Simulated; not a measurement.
C₃H₇Cl₃OTi (Ti(OiPr)Cl3)

The calculation's input:

```
crystal:
  periodic: [false, false, false]
  atoms:
    - {symbol: Ti, position_ang: [-0.890017, -0.786303, -1.980822]}
    - {symbol: O, position_ang: [-0.051601, -0.840822, -0.474099]}
    - {symbol: C, position_ang: [0.549830, -0.259607, 0.685185]}
    - {symbol: C, position_ang: [-0.537672, -0.014316, 1.716262]}
    - {symbol: C, position_ang: [1.297704, 0.996021, 0.270055]}
    - {symbol: H, position_ang: [1.262611, -1.018069, 1.058878]}
    - {symbol: H, position_ang: [-1.277682, 0.699831, 1.322179]}
    - {symbol: H, position_ang: [-0.099855, 0.402550, 2.636062]}
    - {symbol: H, position_ang: [-1.053773, -0.952108, 1.968484]}
    - {symbol: H, position_ang: [2.030228, 0.769510, -0.518810]}
    - {symbol: H, position_ang: [0.590004, 1.748953, -0.112886]}
    - {symbol: H, position_ang: [1.831566, 1.423848, 1.132267]}
    - {symbol: Cl, position_ang: [0.578419, -0.345528, -3.551408]}
    - {symbol: Cl, position_ang: [-2.319112, 0.873963, -1.822251]}
    - {symbol: Cl, position_ang: [-1.910661, -2.697903, -2.329087]}
basis:
  gaussian: {orbitals: def2-TZVP, initial_orbitals: start.molden}
hamiltonian: {xc: pbe0, dispersion: d4}
scf: {omitted_lower_state_checks: [starts]}
output: {orbitals: {seedname: orbitals}}
```

Run with:

```sh
dft run in.yaml --threads 2 --pin off --events-out ev --progress --plain --max-ram 32768MiB --backend cuda --devices 0, --max-vram 18GiB
```

Geometry: r2SCAN-D4/def2-SVP.

The calculation used RKS PBE0-D4/def2-TZVP.

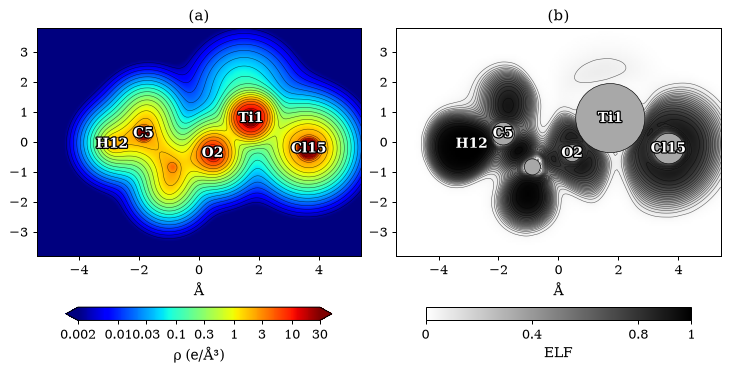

Figure 1. (a) total electron density; (b) ELF on the plane of atoms O2, Ti1 and Cl15. Grey discs cover the atomic cores in the ELF map.

Question: What does the map show?

Answer:
- The plane passes through Ti, O, C, H and Cl nuclei.
- Ti–O (1.73 Å): the density is about 1.2 e/Å³ at the midpoint; the ELF peaks at about 0.80 in the valence shell of O, 0.5 Å from its nucleus, and drops to about 0.25 between the two atoms.
- Ti–Cl (2.19 Å): ρ at the midpoint is about 0.71 e/Å³; the ELF peaks at about 0.85 in the valence shell of Cl, 0.8 Å from its nucleus, and is about 0.50 at the midpoint.
- C–H (1.10 Å): ρ at the midpoint is about 1.9 e/Å³; the ELF climbs to about 1 towards the hydrogen, as it does in any bond to H: a covalent bond by its length.

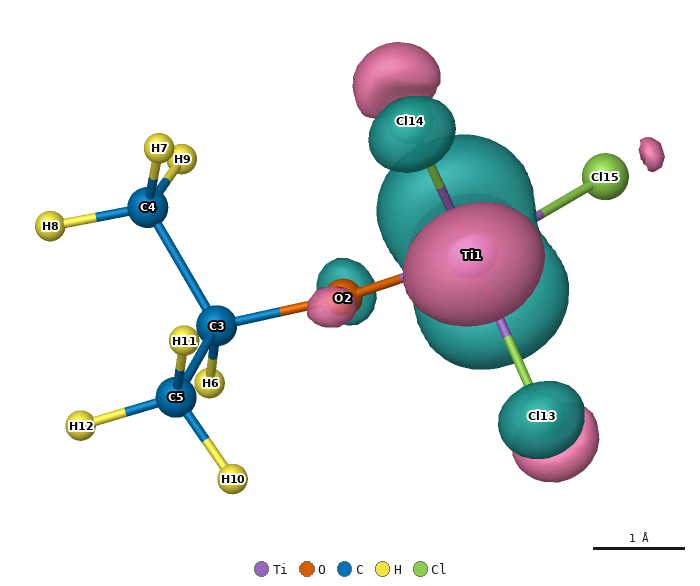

Figure 2. The LUMO at ±0.15 Å⁻³ᐟ² (teal and pink are the two phases), seen at a tilt.

Question: What is the character of this orbital?

Answer: It lies mainly on Ti1 (about 75 %), Cl14 (about 10 %) and Cl13 (about 10 %). Its energy is −2.95 eV.

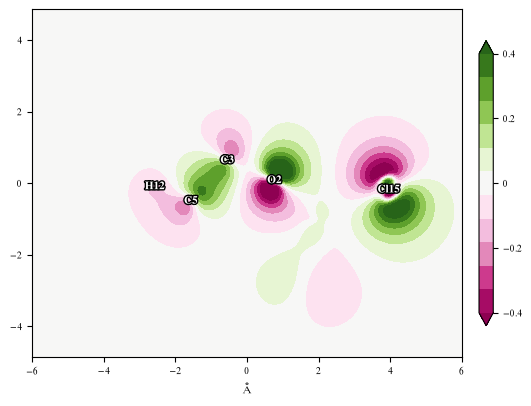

Figure 3. The HOMO−1 on the plane of atoms C3, C5 and H12 (values in Å⁻³ᐟ²; the overall sign is arbitrary).

Question: What is the character of this orbital?

Answer: By Hirshfeld shares it lies mainly on Cl15 (about 40 %), O2 (about 20 %) and Cl13 (about 20 %); largely a combination of lone pairs on Cl15, O2 and Cl13. Its energy is −9.00 eV.
